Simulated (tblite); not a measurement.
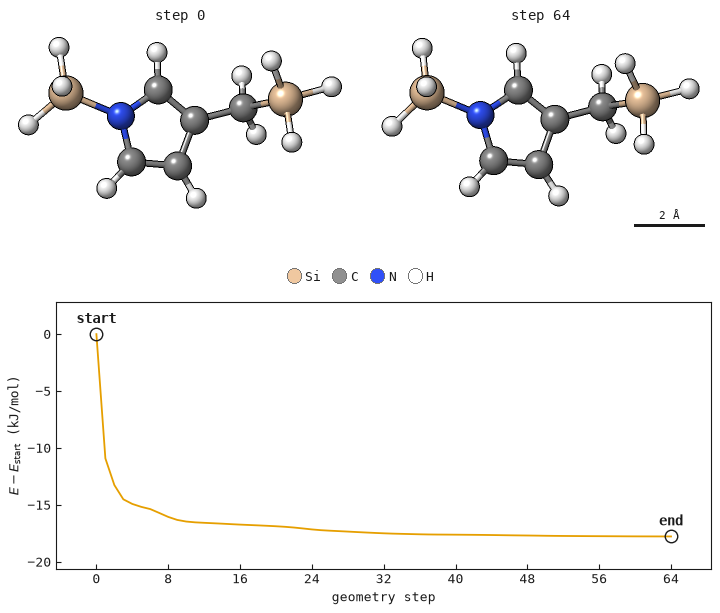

First and last geometry of a relaxation of C5H11NSi2, with the history of the run. The picture is a ball-and-stick view, seen face on.

Method: GFN2-xTB geometry optimisation, gas phase (tblite). 

Question: What do the curves and the structures tell?

Answer: It converged. The energy falls by 17.8 kJ/mol in 64 geometry steps. An H atom moves most after the best rigid fit: 0.23 Å. By element the largest moves are H 0.23 Å, Si 0.10 Å, C 0.09 Å, N 0.05 Å. Among the contacts that change: C–Si 1.852 → 1.907 Å, H–Si 1.488 → 1.462 Å, N–Si 1.769 → 1.744 Å, C–C 1.388 → 1.363 Å. Bond angles that change, for instance: Si–C–C 116.0° → 110.7°, H–Si–H 108.3° → 112.4°, N–Si–H 110.4° → 106.5°.

Time and hardware: the GFN2-xTB geometry optimisation behind this (19 atoms in its input) needed 0.88 s of wall time on one thread of Arm Neoverse N1, with a peak memory of 0.18 GiB. The host was shared with other jobs, which can slow a run.
